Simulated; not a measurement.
# Zone-centre vibrations of CsH

CsH (space group P6₃/mmc, No. 194); a = 4.283 Å and c = 7.686 Å. Zone-centre modes computed with PBEsol by linear response (a plane-wave cutoff of 420 eV and 6 × 6 × 4 k-points), at the computed lattice constants. Each line is drawn with a width of 10 cm⁻¹, chosen for the plot; the lines are those of transverse modes, and the longitudinal ones of polar modes lie higher.

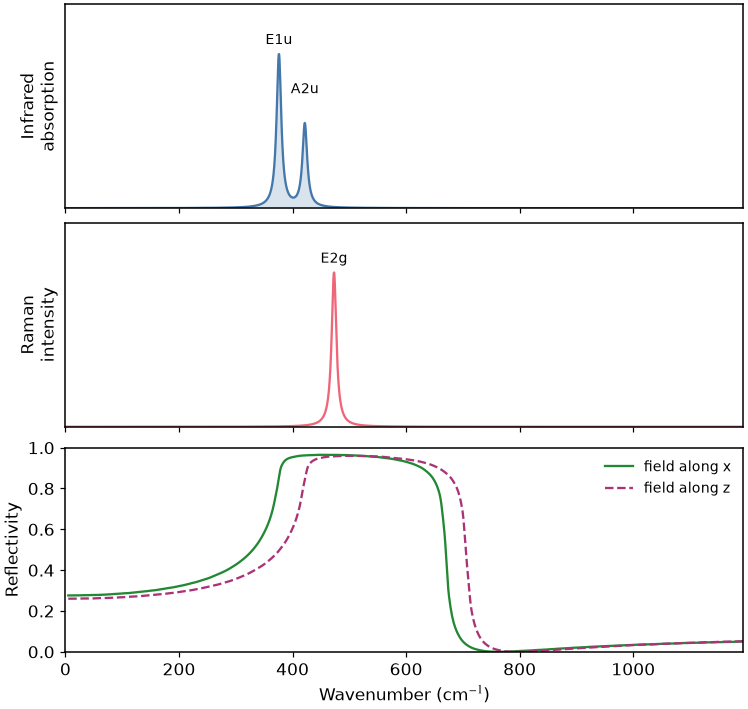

The primitive cell has four atoms, so there are 9 optical modes at the zone centre; they fall on six frequencies. In the infrared spectrum the E1u mode at 376.0 cm⁻¹ is the strongest. Only the E2g mode at 473.0 cm⁻¹ shows in the Raman spectrum. No mode appears in both spectra, as must be in a crystal with inversion symmetry. The modes at 28, 81 and 715 cm⁻¹ have next to no strength in either spectrum. With the field along x more than 80 % of the light is reflected from about 375 to 655 cm⁻¹: the reststrahlen band. The reflectivity treats each mode as an oscillator whose damping is assumed to be 2 % of its frequency.

This is a hypothetical crystal: its structure was drawn up for calculations, not measured.

Run time: 2.6 min on 4 threads of Arm Neoverse V1, shared host (DFPT phonons and Raman tensors, PBEsol, CsH, 4 atoms, k-mesh 6×6×4, cutoff 420 eV).
